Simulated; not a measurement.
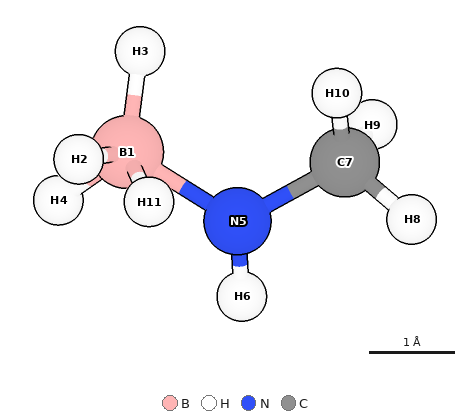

The starting structure (ball-and-stick view, seen at a tilt; atoms are numbered from 1 in the order of the input). Bond lengths as drawn: B–H 1.20 to 1.38 Å, B–N 1.56 Å, C–H 1.10 Å, C–N 1.45 Å and H–N 1.01 Å.

# Molecular dynamics, with input and output: CH$_{8}$BN (part 1 of 3)

CH$_{8}$BN, computed with RKS PBE0/6-31G*.

It belongs to a series of runs on one base structure; here: dynamics from the highest image of the converged band. Figures and captions count atoms from 1; the log counts them from 0 in places.

## The input
```yaml
crystal:
  periodic: [false, false, false]
  atoms:
    - { symbol: B, position_ang: [-0.001779, -0.322414, 0.218385] }
    - { symbol: H, position_ang: [-0.938756, 0.273538, 1.039735] }
    - { symbol: H, position_ang: [0.974458, 0.340613, 0.443212] }
    - { symbol: H, position_ang: [-0.53525, -0.257934, -0.855287] }
    - { symbol: "N", position_ang: [-0.001742, -1.7454, 0.85995] }
    - { symbol: H, position_ang: [-0.385955, -2.470996, 0.271209] }
    - { symbol: C, position_ang: [1.126345, -2.163313, 1.662754] }
    - { symbol: H, position_ang: [0.913615, -3.108838, 2.174367] }
    - { symbol: H, position_ang: [2.048071, -2.282043, 1.072807] }
    - { symbol: H, position_ang: [1.325699, -1.407911, 2.430024] }
    - { symbol: H, position_ang: [-0.828406, -0.662503, 1.263542] }
basis:
  gaussian: { orbitals: "6-31G*" }
hamiltonian:
  xc: pbe0
md:
  timestep: 0.5
  n_steps: 200
  ensemble: nve
  temperature: 100.0
  initial_velocities: maxwell_boltzmann
  seed: 9092
```

Run on 1 thread of Arm Neoverse V2, 24 GiB of memory available, shared host.

Run as:
```bash
dft run input.yaml --threads 1 --pin off --max-ram 2048MiB --backend cpu --events-out ev --progress --plain --runs-dir out
```

## Log
```
Engine: dft, aarch64-unknown-linux-gnu
Functional definition: PBE0
  parameter a = 0.25
  parameter kappa = 0.804
  parameter beta = 0.06672455060314922
  exchange = (1 - a)*pbe_x(kappa = kappa, mu = beta*pi^2/3) + a*exact_x
  correlation = pbe_c(beta = beta)
765 factors; integrals over basis functions are off by at most 4.0e-4 eV
mean field evaluation 1: about -3323.3865 eV, gradient 4.3e1 eV
mean field evaluation 2: about -3320.2339 eV, gradient 5.7e1 eV
mean field evaluation 4: about -3327.5891 eV, gradient 1.7e0 eV
mean field evaluation 8: about -3327.5904 eV, gradient 8.4e-3 eV
mean field -3327.59040051 eV, -122.2866916969 hartree, gradient 1.4e-5 eV, S^2 0.000000; 0 other end points of the search recorded, 0 dependent functions left out
the calculation of the forces begins
reference -3327.59041857 eV, -122.2866923607 hartree; 13, 13 occupied and 48, 48 virtual orbitals, 765 factors
md step     0: t =     0.00 fs  T =   100.0 K  F+E_penalty+E_count = -3327.59040051 eV  E_kin = 0.116334 eV  conserved = -3327.47406651 eV  (23 SCF iters)
these checks for a lower state are left out or cut short: starts, cluster_reference, orbital_swaps, neighbouring_geometries, increment
765 factors; integrals over basis functions are off by at most 4.0e-4 eV
mean field evaluation 16: about -3327.5918 eV, gradient 1.6e-3 eV
mean field -3327.58631398 eV, -122.2865415197 hartree, gradient 4.1e-5 eV, S^2 0.000000; 0 other end points of the search recorded, 0 dependent functions left out
the calculation of the forces begins
reference -3327.58633199 eV, -122.2865421818 hartree; 13, 13 occupied and 48, 48 virtual orbitals, 765 factors
md step     1: t =     0.50 fs  T =    96.5 K  F+E_penalty+E_count = -3327.58631398 eV  E_kin = 0.112296 eV  conserved = -3327.47401821 eV  (23 SCF iters)
[... from here on the SCF iterations and repeated set-up lines of each step are left out, up to the last step ...]
md step     2: t =     1.00 fs  T =    86.9 K  F+E_penalty+E_count = -3327.57496817 eV  E_kin = 0.101121 eV  conserved = -3327.47384691 eV  (25 SCF iters)
md step     3: t =     1.50 fs  T =    73.5 K  F+E_penalty+E_count = -3327.55912133 eV  E_kin = 0.085520 eV  conserved = -3327.47360122 eV  (25 SCF iters)
md step     4: t =     2.00 fs  T =    59.6 K  F+E_penalty+E_count = -3327.54267672 eV  E_kin = 0.069321 eV  conserved = -3327.47335537 eV  (25 SCF iters)
md step     5: t =     2.50 fs  T =    48.4 K  F+E_penalty+E_count = -3327.52951761 eV  E_kin = 0.056333 eV  conserved = -3327.47318467 eV  (25 SCF iters)
md step     6: t =     3.00 fs  T =    42.3 K  F+E_penalty+E_count = -3327.52233841 eV  E_kin = 0.049201 eV  conserved = -3327.47313756 eV  (24 SCF iters)
md step     7: t =     3.50 fs  T =    41.8 K  F+E_penalty+E_count = -3327.52189625 eV  E_kin = 0.048679 eV  conserved = -3327.47321731 eV  (25 SCF iters)
md step     8: t =     4.00 fs  T =    46.1 K  F+E_penalty+E_count = -3327.52695752 eV  E_kin = 0.053574 eV  conserved = -3327.47338325 eV  (25 SCF iters)
md step     9: t =     4.50 fs  T =    52.7 K  F+E_penalty+E_count = -3327.53492867 eV  E_kin = 0.061360 eV  conserved = -3327.47356846 eV  (25 SCF iters)
md step    10: t =     5.00 fs  T =    59.5 K  F+E_penalty+E_count = -3327.54289382 eV  E_kin = 0.069187 eV  conserved = -3327.47370699 eV  (25 SCF iters)
md step    11: t =     5.50 fs  T =    64.4 K  F+E_penalty+E_count = -3327.54864524 eV  E_kin = 0.074888 eV  conserved = -3327.47375690 eV  (25 SCF iters)
md step    12: t =     6.00 fs  T =    66.7 K  F+E_penalty+E_count = -3327.55134639 eV  E_kin = 0.077635 eV  conserved = -3327.47371143 eV  (25 SCF iters)
md step    13: t =     6.50 fs  T =    67.1 K  F+E_penalty+E_count = -3327.55164957 eV  E_kin = 0.078054 eV  conserved = -3327.47359605 eV  (25 SCF iters)
md step    14: t =     7.00 fs  T =    66.9 K  F+E_penalty+E_count = -3327.55131264 eV  E_kin = 0.077859 eV  conserved = -3327.47345378 eV  (25 SCF iters)
md step    15: t =     7.50 fs  T =    68.1 K  F+E_penalty+E_count = -3327.55253460 eV  E_kin = 0.079207 eV  conserved = -3327.47332721 eV  (25 SCF iters)
md step    16: t =     8.00 fs  T =    72.2 K  F+E_penalty+E_count = -3327.55728933 eV  E_kin = 0.084045 eV  conserved = -3327.47324454 eV  (24 SCF iters)
md step    17: t =     8.50 fs  T =    80.5 K  F+E_penalty+E_count = -3327.56687700 eV  E_kin = 0.093662 eV  conserved = -3327.47321470 eV  (25 SCF iters)
md step    18: t =     9.00 fs  T =    93.3 K  F+E_penalty+E_count = -3327.58177556 eV  E_kin = 0.108545 eV  conserved = -3327.47323093 eV  (24 SCF iters)
md step    19: t =     9.50 fs  T =   110.4 K  F+E_penalty+E_count = -3327.60174208 eV  E_kin = 0.128463 eV  conserved = -3327.47327915 eV  (25 SCF iters)
md step    20: t =    10.00 fs  T =   131.3 K  F+E_penalty+E_count = -3327.62604093 eV  E_kin = 0.152695 eV  conserved = -3327.47334573 eV  (24 SCF iters)
md step    21: t =    10.50 fs  T =   154.9 K  F+E_penalty+E_count = -3327.65367476 eV  E_kin = 0.180252 eV  conserved = -3327.47342236 eV  (24 SCF iters)
md step    22: t =    11.00 fs  T =   180.5 K  F+E_penalty+E_count = -3327.68353742 eV  E_kin = 0.210030 eV  conserved = -3327.47350758 eV  (24 SCF iters)
md step    23: t =    11.50 fs  T =   207.1 K  F+E_penalty+E_count = -3327.71447149 eV  E_kin = 0.240870 eV  conserved = -3327.47360180 eV  (23 SCF iters)
md step    24: t =    12.00 fs  T =   233.5 K  F+E_penalty+E_count = -3327.74530479 eV  E_kin = 0.271610 eV  conserved = -3327.47369489 eV  (24 SCF iters)
md step    25: t =    12.50 fs  T =   259.0 K  F+E_penalty+E_count = -3327.77503998 eV  E_kin = 0.301287 eV  conserved = -3327.47375256 eV  (23 SCF iters)
md step    26: t =    13.00 fs  T =   283.4 K  F+E_penalty+E_count = -3327.80337817 eV  E_kin = 0.329661 eV  conserved = -3327.47371755 eV  (24 SCF iters)
md step    27: t =    13.50 fs  T =   307.7 K  F+E_penalty+E_count = -3327.83149889 eV  E_kin = 0.357946 eV  conserved = -3327.47355315 eV  (24 SCF iters)
md step    28: t =    14.00 fs  T =   334.5 K  F+E_penalty+E_count = -3327.86243320 eV  E_kin = 0.389117 eV  conserved = -3327.47331621 eV  (24 SCF iters)
md step    29: t =    14.50 fs  T =   366.9 K  F+E_penalty+E_count = -3327.90003521 eV  E_kin = 0.426861 eV  conserved = -3327.47317389 eV  (23 SCF iters)
md step    30: t =    15.00 fs  T =   406.8 K  F+E_penalty+E_count = -3327.94646859 eV  E_kin = 0.473190 eV  conserved = -3327.47327883 eV  (24 SCF iters)
md step    31: t =    15.50 fs  T =   452.5 K  F+E_penalty+E_count = -3328.00006114 eV  E_kin = 0.526460 eV  conserved = -3327.47360122 eV  (23 SCF iters)
md step    32: t =    16.00 fs  T =   500.2 K  F+E_penalty+E_count = -3328.05583975 eV  E_kin = 0.581906 eV  conserved = -3327.47393420 eV  (23 SCF iters)
md step    33: t =    16.50 fs  T =   545.5 K  F+E_penalty+E_count = -3328.10862431 eV  E_kin = 0.634546 eV  conserved = -3327.47407816 eV  (24 SCF iters)
md step    34: t =    17.00 fs  T =   586.3 K  F+E_penalty+E_count = -3328.15606924 eV  E_kin = 0.682085 eV  conserved = -3327.47398421 eV  (24 SCF iters)
md step    35: t =    17.50 fs  T =   623.9 K  F+E_penalty+E_count = -3328.19951500 eV  E_kin = 0.725771 eV  conserved = -3327.47374396 eV  (23 SCF iters)
md step    36: t =    18.00 fs  T =   661.2 K  F+E_penalty+E_count = -3328.24267583 eV  E_kin = 0.769175 eV  conserved = -3327.47350076 eV  (24 SCF iters)
md step    37: t =    18.50 fs  T =   701.5 K  F+E_penalty+E_count = -3328.28941807 eV  E_kin = 0.816035 eV  conserved = -3327.47338268 eV  (24 SCF iters)
md step    38: t =    19.00 fs  T =   746.3 K  F+E_penalty+E_count = -3328.34172367 eV  E_kin = 0.868256 eV  conserved = -3327.47346753 eV  (24 SCF iters)
md step    39: t =    19.50 fs  T =   794.9 K  F+E_penalty+E_count = -3328.39844933 eV  E_kin = 0.924687 eV  conserved = -3327.47376184 eV  (24 SCF iters)
md step    40: t =    20.00 fs  T =   843.3 K  F+E_penalty+E_count = -3328.45526946 eV  E_kin = 0.981094 eV  conserved = -3327.47417542 eV  (24 SCF iters)
md step    41: t =    20.50 fs  T =   886.8 K  F+E_penalty+E_count = -3328.50616627 eV  E_kin = 1.031652 eV  conserved = -3327.47451419 eV  (24 SCF iters)
md step    42: t =    21.00 fs  T =   921.4 K  F+E_penalty+E_count = -3328.54646041 eV  E_kin = 1.071911 eV  conserved = -3327.47454934 eV  (23 SCF iters)
md step    43: t =    21.50 fs  T =   947.2 K  F+E_penalty+E_count = -3328.57616063 eV  E_kin = 1.101955 eV  conserved = -3327.47420536 eV  (24 SCF iters)
md step    44: t =    22.00 fs  T =   968.8 K  F+E_penalty+E_count = -3328.60082558 eV  E_kin = 1.127095 eV  conserved = -3327.47373063 eV  (23 SCF iters)
md step    45: t =    22.50 fs  T =   992.1 K  F+E_penalty+E_count = -3328.62772179 eV  E_kin = 1.154172 eV  conserved = -3327.47354977 eV  (23 SCF iters)
md step    46: t =    23.00 fs  T =  1019.4 K  F+E_penalty+E_count = -3328.65968157 eV  E_kin = 1.185866 eV  conserved = -3327.47381528 eV  (23 SCF iters)
md step    47: t =    23.50 fs  T =  1047.6 K  F+E_penalty+E_count = -3328.69293150 eV  E_kin = 1.218694 eV  conserved = -3327.47423772 eV  (23 SCF iters)
md step    48: t =    24.00 fs  T =  1071.7 K  F+E_penalty+E_count = -3328.72120609 eV  E_kin = 1.246763 eV  conserved = -3327.47444330 eV  (24 SCF iters)
md step    49: t =    24.50 fs  T =  1089.0 K  F+E_penalty+E_count = -3328.74126196 eV  E_kin = 1.266933 eV  conserved = -3327.47432890 eV  (24 SCF iters)
md step    50: t =    25.00 fs  T =  1100.8 K  F+E_penalty+E_count = -3328.75465435 eV  E_kin = 1.280615 eV  conserved = -3327.47403905 eV  (23 SCF iters)
md step    51: t =    25.50 fs  T =  1110.6 K  F+E_penalty+E_count = -3328.76575500 eV  E_kin = 1.291988 eV  conserved = -3327.47376742 eV  (24 SCF iters)
md step    52: t =    26.00 fs  T =  1121.9 K  F+E_penalty+E_count = -3328.77878671 eV  E_kin = 1.305151 eV  conserved = -3327.47363596 eV  (22 SCF iters)
md step    53: t =    26.50 fs  T =  1136.5 K  F+E_penalty+E_count = -3328.79582164 eV  E_kin = 1.322142 eV  conserved = -3327.47367927 eV  (24 SCF iters)
md step    54: t =    27.00 fs  T =  1153.8 K  F+E_penalty+E_count = -3328.81615258 eV  E_kin = 1.342288 eV  conserved = -3327.47386503 eV  (23 SCF iters)
md step    55: t =    27.50 fs  T =  1171.4 K  F+E_penalty+E_count = -3328.83682463 eV  E_kin = 1.362726 eV  conserved = -3327.47409837 eV  (23 SCF iters)
md step    56: t =    28.00 fs  T =  1186.2 K  F+E_penalty+E_count = -3328.85422900 eV  E_kin = 1.380007 eV  conserved = -3327.47422156 eV  (24 SCF iters)
md step    57: t =    28.50 fs  T =  1197.0 K  F+E_penalty+E_count = -3328.86661171 eV  E_kin = 1.392537 eV  conserved = -3327.47407486 eV  (24 SCF iters)
md step    58: t =    29.00 fs  T =  1205.8 K  F+E_penalty+E_count = -3328.87638839 eV  E_kin = 1.402725 eV  conserved = -3327.47366314 eV  (24 SCF iters)
md step    59: t =    29.50 fs  T =  1217.6 K  F+E_penalty+E_count = -3328.88979067 eV  E_kin = 1.416503 eV  conserved = -3327.47328777 eV  (24 SCF iters)
md step    60: t =    30.00 fs  T =  1236.9 K  F+E_penalty+E_count = -3328.91224359 eV  E_kin = 1.438892 eV  conserved = -3327.47335185 eV  (22 SCF iters)
md step    61: t =    30.50 fs  T =  1262.4 K  F+E_penalty+E_count = -3328.94255887 eV  E_kin = 1.468647 eV  conserved = -3327.47391146 eV  (25 SCF iters)
md step    62: t =    31.00 fs  T =  1287.4 K  F+E_penalty+E_count = -3328.97219996 eV  E_kin = 1.497630 eV  conserved = -3327.47456964 eV  (25 SCF iters)
md step    63: t =    31.50 fs  T =  1303.3 K  F+E_penalty+E_count = -3328.99102822 eV  E_kin = 1.516140 eV  conserved = -3327.47488851 eV  (23 SCF iters)
md step    64: t =    32.00 fs  T =  1305.8 K  F+E_penalty+E_count = -3328.99385154 eV  E_kin = 1.519108 eV  conserved = -3327.47474362 eV  (24 SCF iters)
md step    65: t =    32.50 fs  T =  1296.5 K  F+E_penalty+E_count = -3328.98255984 eV  E_kin = 1.508269 eV  conserved = -3327.47429099 eV  (23 SCF iters)
md step    66: t =    33.00 fs  T =  1281.0 K  F+E_penalty+E_count = -3328.96395449 eV  E_kin = 1.490184 eV  conserved = -3327.47377002 eV  (25 SCF iters)
md step    67: t =    33.50 fs  T =  1265.9 K  F+E_penalty+E_count = -3328.94605285 eV  E_kin = 1.472674 eV  conserved = -3327.47337868 eV  (25 SCF iters)
md step    68: t =    34.00 fs  T =  1256.4 K  F+E_penalty+E_count = -3328.93489369 eV  E_kin = 1.461657 eV  conserved = -3327.47323690 eV  (25 SCF iters)
md step    69: t =    34.50 fs  T =  1254.3 K  F+E_penalty+E_count = -3328.93258944 eV  E_kin = 1.459217 eV  conserved = -3327.47337274 eV  (25 SCF iters)
md step    70: t =    35.00 fs  T =  1257.8 K  F+E_penalty+E_count = -3328.93693293 eV  E_kin = 1.463235 eV  conserved = -3327.47369823 eV  (25 SCF iters)
md step    71: t =    35.50 fs  T =  1262.6 K  F+E_penalty+E_count = -3328.94287843 eV  E_kin = 1.468872 eV  conserved = -3327.47400680 eV  (23 SCF iters)
md step    72: t =    36.00 fs  T =  1265.1 K  F+E_penalty+E_count = -3328.94578826 eV  E_kin = 1.471728 eV  conserved = -3327.47406050 eV  (24 SCF iters)
md step    73: t =    36.50 fs  T =  1264.6 K  F+E_penalty+E_count = -3328.94495408 eV  E_kin = 1.471162 eV  conserved = -3327.47379206 eV  (23 SCF iters)
md step    74: t =    37.00 fs  T =  1264.4 K  F+E_penalty+E_count = -3328.94438517 eV  E_kin = 1.470928 eV  conserved = -3327.47345674 eV  (23 SCF iters)
md step    75: t =    37.50 fs  T =  1268.3 K  F+E_penalty+E_count = -3328.94894822 eV  E_kin = 1.475512 eV  conserved = -3327.47343649 eV  (24 SCF iters)
md step    76: t =    38.00 fs  T =  1276.6 K  F+E_penalty+E_count = -3328.95890020 eV  E_kin = 1.485102 eV  conserved = -3327.47379819 eV  (23 SCF iters)
md step    77: t =    38.50 fs  T =  1284.9 K  F+E_penalty+E_count = -3328.96895047 eV  E_kin = 1.494748 eV  conserved = -3327.47420271 eV  (23 SCF iters)
md step    78: t =    39.00 fs  T =  1288.3 K  F+E_penalty+E_count = -3328.97308957 eV  E_kin = 1.498788 eV  conserved = -3327.47430128 eV  (25 SCF iters)
md step    79: t =    39.50 fs  T =  1285.7 K  F+E_penalty+E_count = -3328.96974476 eV  E_kin = 1.495694 eV  conserved = -3327.47405030 eV  (23 SCF iters)
md step    80: t =    40.00 fs  T =  1279.9 K  F+E_penalty+E_count = -3328.96263376 eV  E_kin = 1.488984 eV  conserved = -3327.47364938 eV  (24 SCF iters)
md step    81: t =    40.50 fs  T =  1276.1 K  F+E_penalty+E_count = -3328.95788400 eV  E_kin = 1.484548 eV  conserved = -3327.47333589 eV  (25 SCF iters)
md step    82: t =    41.00 fs  T =  1278.3 K  F+E_penalty+E_count = -3328.96036497 eV  E_kin = 1.487104 eV  conserved = -3327.47326058 eV  (25 SCF iters)
md step    83: t =    41.50 fs  T =  1287.5 K  F+E_penalty+E_count = -3328.97124493 eV  E_kin = 1.497783 eV  conserved = -3327.47346164 eV  (24 SCF iters)
md step    84: t =    42.00 fs  T =  1301.0 K  F+E_penalty+E_count = -3328.98733644 eV  E_kin = 1.513463 eV  conserved = -3327.47387366 eV  (24 SCF iters)
md step    85: t =    42.50 fs  T =  1313.3 K  F+E_penalty+E_count = -3329.00216285 eV  E_kin = 1.527827 eV  conserved = -3327.47433591 eV  (23 SCF iters)
md step    86: t =    43.00 fs  T =  1318.6 K  F+E_penalty+E_count = -3329.00857688 eV  E_kin = 1.533963 eV  conserved = -3327.47461421 eV  (24 SCF iters)
md step    87: t =    43.50 fs  T =  1313.4 K  F+E_penalty+E_count = -3329.00242565 eV  E_kin = 1.527925 eV  conserved = -3327.47450063 eV  (24 SCF iters)
md step    88: t =    44.00 fs  T =  1299.4 K  F+E_penalty+E_count = -3328.98560482 eV  E_kin = 1.511602 eV  conserved = -3327.47400234 eV  (24 SCF iters)
md step    89: t =    44.50 fs  T =  1282.7 K  F+E_penalty+E_count = -3328.96571092 eV  E_kin = 1.492255 eV  conserved = -3327.47345598 eV  (23 SCF iters)
```

Cost: the PBE0/6-31G* dynamics run behind this (11 atoms in its input) took 4.8 min (wall time) on one thread of Arm Neoverse V2. The machine was shared with other jobs. The program was a development build.
